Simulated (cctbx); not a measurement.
# What bonding does to the structure factors of Sb

Sb in the trigonal space group R3̄m, a = 4.388 Å and c = 11.413 Å. Static structure factors of the conventional cell, from a PBE density from GPAW (a 450 eV cutoff and 5 × 5 × 5 k-points), are set against those of free spherical atoms at the same places. The geometry is the one relaxed with PBE. The right panel gives the relative changes of the structure factors for X-rays and for electrons, without the weakest reflections.

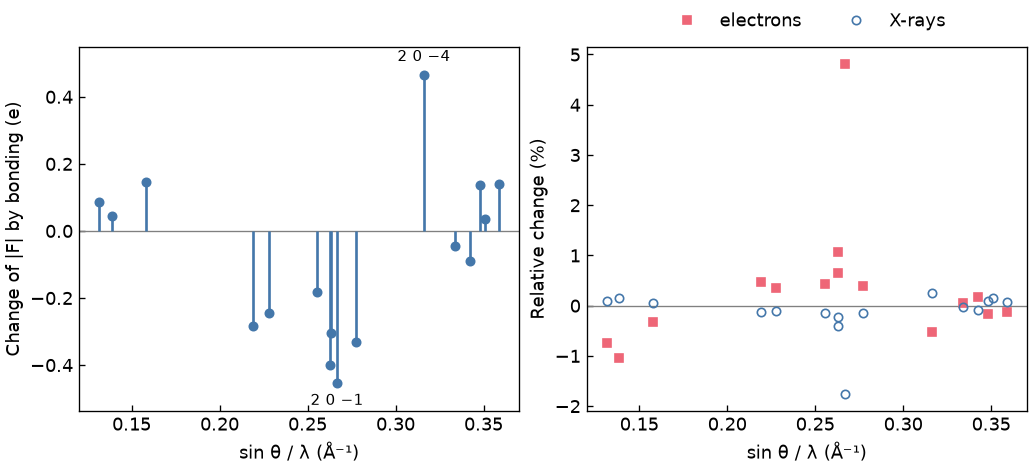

Among the reflections shown the largest change is on 2 0 −4: |F| goes from 185.93 to 186.40 e, a change of +0.3 %. Electrons feel the nuclei and the electrons together, and at low angles the two nearly cancel, so the same change of density weighs more: for electrons the structure factor of 2 0 −1 changes by 4.8 %, for X-rays by −1.8 %.

```
reflection  d (Å)  free atoms (e)  crystal (e)  change (e)
       003  3.804           92.47        92.56       0.087
       101  3.606           31.06        31.10       0.044
    1 0 −2  3.163          254.38       254.53       0.147
       104  2.282          213.85       213.56      −0.285
       110  2.194          236.02       235.77      −0.244
    1 0 −5  1.957          124.08       123.90      −0.183
       006  1.902          172.36       171.96      −0.400
       113  1.901           76.37        76.06      −0.304
```

Unless a measurement is named, the values are calculated.

Measured cost of this study's runs, whether or not they are used above (Sb), on shared hosts:

| program | run | level | atoms | k-mesh | cutoff | hardware | wall time |
| --- | --- | --- | --- | --- | --- | --- | --- |
| GPAW | SCF and density | PBE | 2 | 5×5×5 | 450 eV | 4 MPI ranks of Arm Neoverse V2 | 4.8 s |
| cctbx | structure factors | – | – | – | – | 1 thread of Arm Neoverse V2 | 0.21 s |

Each time is that of one step. Some steps read the files of earlier runs, which need not all be listed here.
